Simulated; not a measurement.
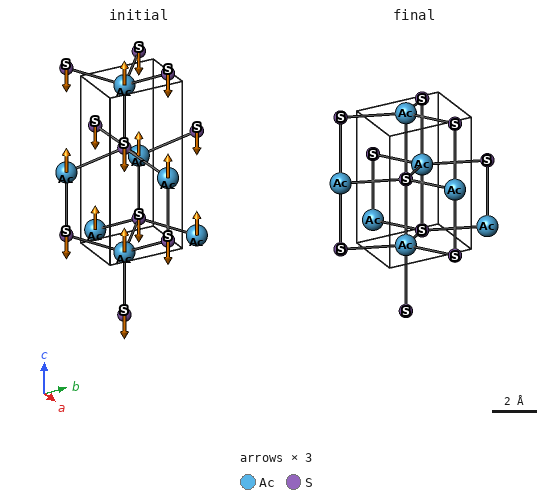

The structure of solid AcS (built on the wurtzite type) (coarse preliminary run) before (left) and after (right) a relaxation, at one scale. The orange arrows give the displacements (the part carried along by the change of the cell is left out), 3 times their true length.

A ball-and-stick model of the cell of the calculation, seen slightly off an axis.

All numbers below come from an electronic-structure code, DFT LDA, scalar-relativistic, plane waves, PAW. Settings: plane-wave cutoff 600 eV; k-point mesh 6 × 6 × 4; occupations gaussian; smearing width 0.05 eV; no spin polarisation; cell relaxed at fixed volume; force threshold 0.04 eV/Å; at most 40 steps.

**What changed between the two?**

The energy falls by 0.784 eV per cell of the calculation in 7 accepted moves (9 points after the start). The largest force component goes from 0.087 to 0.0016 eV/Å. Pressure: −2.90 GPa at the start and −6.97 GPa at the end. The line search rejected the trial step at point 7 of the run. At 1 point the geometry stayed and the basis and grid were re-selected for the new cell (energy shift of 0.9 meV per cell of the calculation at most each time). The largest moves relative to the cell, 0.39 Å, are those of Ac and S atoms. By element the largest moves are S 0.39 Å, Ac 0.39 Å. The drawn cell changes at constant volume: a = b 4.772 → 5.371 Å (+12.6 %), c 7.815 → 6.168 Å (−21.1 %). Among the contacts that change: Ac–S 4.886 → 3.084 Å, Ac–S 2.924 → 3.101 Å, Ac–S 2.929 → 3.083 Å. New bonds form: Ac–S (4.89 → 3.08 Å). Among the angles between lasting bonds that change: S–Ac–S 109.6° → 90.0°, Ac–S–Ac 109.6° → 90.0°, S–Ac–S 109.4° → 120.0°. The space group (tolerance 0.01 Å) goes from P6_3mc (No. 186) to P6_3/mmc (No. 194). The run took about 6 core-minutes on a shared host.
